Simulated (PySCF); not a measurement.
C$_{4}$H$_{14}$GeSi: NMR shielding calculation

The run: NMR shielding calculation of C$_{4}$H$_{14}$GeSi. Method and program: GIAO CAM-B3LYP/pcSseg-1 NMR shielding, non-relativistic, IEF-PCM acetonitrile (PySCF 2.14.0).

The geometry comes from this level: GFN2-xTB. Figures and captions count atoms from 1; the log counts them from 0 in places.

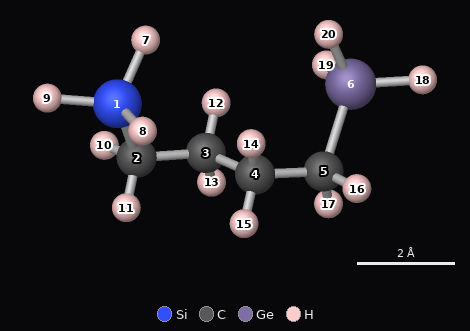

**Figure 1.** The structure (ball-and-stick view, seen at a tilt; atoms are numbered from 1 in the order of the input). Sticks mark near contacts. Bond lengths as drawn: C–C 1.52 to 1.53 Å, C–Ge 1.98 Å, C–H 1.09 to 1.10 Å, C–Si 1.90 Å, Ge–H 1.50 Å and H–Si 1.46 to 1.47 Å.

Input file:
```
{"job": {"xc": "CAM-B3LYP", "basis": "pcSseg-1", "solvent": "acetonitrile", "kind": "nmr", "pop": false}, "charge": 0, "multiplicity": 1}
Si     2.403131     0.501410     1.318656
C      1.707849    -1.041568     0.446217
C      0.244889    -0.929413     0.027410
C      0.003351     0.165308    -1.002661
C     -1.455226     0.227448    -1.440507
Ge    -2.715270     0.606115     0.033796
H      1.420442     0.994668     2.286450
H      2.711657     1.557299     0.350616
H      3.637681     0.126335     2.011720
H      1.808986    -1.898921     1.115743
H      2.312387    -1.270483    -0.434591
H     -0.368639    -0.719945     0.911010
H     -0.093801    -1.884904    -0.386926
H      0.290564     1.128722    -0.573377
H      0.641315    -0.010129    -1.874576
H     -1.571797     1.006603    -2.197563
H     -1.739732    -0.714624    -1.914535
H     -4.022497     1.105409    -0.500937
H     -3.037479    -0.595562     0.865541
H     -2.182960     1.656910     0.955476
```

The first line tells a small driver script what to run in PySCF; the rest is the geometry in Å.

Launch command:
```bash
OMP_NUM_THREADS=1 python <driver script> task.json out
```

The program's output:
```
coarse grid: 69160 points
cycle   1  E = -2527.0528427309  dE = -3.486e-01  |g| = 8.851e-01  |ddm| = 3.843e+00
cycle   2  E = -2527.0587395601  dE = -5.897e-03  |g| = 8.031e-01  |ddm| = 7.667e-01
cycle   3  E = -2527.1144547831  dE = -5.572e-02  |g| = 6.401e-02  |ddm| = 4.255e-01
cycle   4  E = -2527.1148869842  dE = -4.322e-04  |g| = 9.316e-03  |ddm| = 4.725e-02
cycle   5  E = -2527.1149008626  dE = -1.388e-05  |g| = 4.517e-03  |ddm| = 1.221e-02
cycle   6  E = -2527.1149060323  dE = -5.170e-06  |g| = 7.233e-04  |ddm| = 4.880e-03
final grid: 145008 points
cycle   7  E = -2527.1148841220  dE = -8.735e-08  |g| = 6.143e-04  |ddm| = 1.843e-03
cycle   8  E = -2527.1148841252  dE = -3.197e-09  |g| = 6.006e-04  |ddm| = 9.961e-04
cycle   9  E = -2527.1148842123  dE = -8.709e-08  |g| = 3.794e-05  |ddm| = 4.556e-04
cycle  10  E = -2527.1148842126  dE = -3.192e-10  |g| = 8.344e-06  |ddm| = 4.625e-05
```

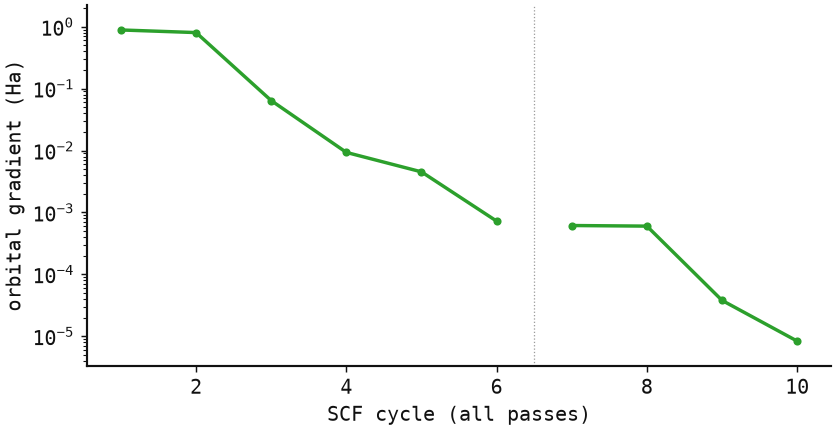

**Figure 2.** Convergence of the self-consistent field: orbital gradient against the SCF cycle. The dotted line marks the change from a coarse to the final integration grid. The first 6 cycles use a coarse grid, the final grid takes over at cycle 7, and the field converges after 10 cycles in all.

```
converged SCF energy = -2527.1148842126

GIAO shielding tensors (ppm)
atom      isotropic    diamagn.    paramagn.     s11        s22        s33       span
  0 Si     412.319     878.933    -466.614    374.711    402.409    459.838     85.127
  1 C      175.013     249.651     -74.638    161.937    170.818    192.284     30.347
  2 C      151.553     250.053     -98.500    141.078    149.038    164.542     23.464
  3 C      152.508     249.747     -97.239    140.696    151.998    164.829     24.133
  4 C      172.214     248.295     -76.081    160.972    164.792    190.878     29.906
  5 Ge    1558.202    2754.680   -1196.479   1463.813   1527.251   1683.541    219.728
  6 H       28.230      29.923      -1.693     24.715     27.527     32.447      7.731
  7 H       27.973      29.728      -1.755     24.408     27.000     32.511      8.103
  8 H       28.095      28.505      -0.411     24.658     25.583     34.043      9.385
  9 H       30.650      29.920       0.730     24.977     28.800     38.172     13.195
 10 H       30.923      30.670       0.253     26.396     29.314     37.058     10.662
 11 H       30.407      34.851      -4.444     24.715     31.123     35.382     10.667
 12 H       30.028      33.200      -3.172     24.342     30.970     34.772     10.429
 13 H       30.371      34.629      -4.258     25.401     30.722     34.990      9.589
 14 H       30.065      32.840      -2.775     24.408     30.130     35.658     11.250
 15 H       30.364      29.698       0.666     24.067     28.928     38.097     14.030
 16 H       30.637      30.566       0.071     25.675     29.037     37.200     11.525
 17 H       28.477      28.791      -0.315     21.765     22.670     40.996     19.231
 18 H       28.281      29.893      -1.612     21.429     24.156     39.258     17.829
 19 H       28.577      30.057      -1.480     21.815     24.501     39.415     17.600
```

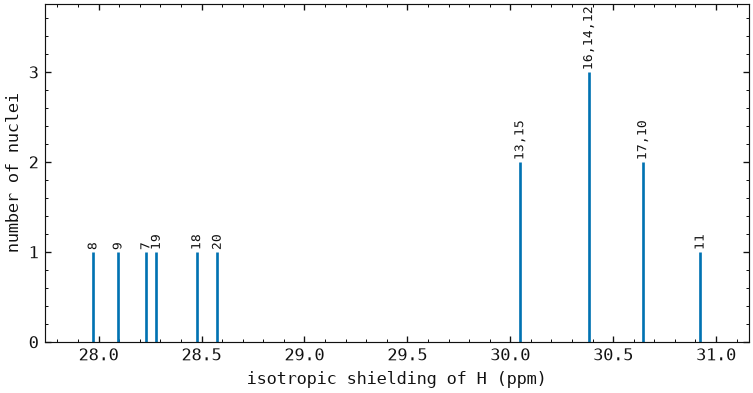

**Figure 3.** Isotropic shieldings of the hydrogen nuclei in this fixed geometry, labelled by atom number; shielding grows to the right, so chemical shift grows to the left. The least shielded is H8 (28.0 ppm), the most shielded H11 (30.9 ppm).

Key numbers:

```tsv
quantity	value
outcome	converged
total energy	−2527.114884 hartree
HOMO	−9.57 eV
LUMO	2.02 eV
dipole moment	1.41 D
isotropic shielding, Si	412.3 ppm
isotropic shielding, C	151.6 to 175.0 ppm
isotropic shielding, Ge	1558.2 ppm
isotropic shielding, H	28.0 to 30.9 ppm
hardware	1 CPU thread, shared host
wall time	39 s
peak memory	1.3 GiB
```

Remarks:

Spin–orbit coupling is left out, which matters for the heavy atoms.

Hardware used: one thread of Intel Xeon Platinum 8581C. The machine was shared with other jobs.
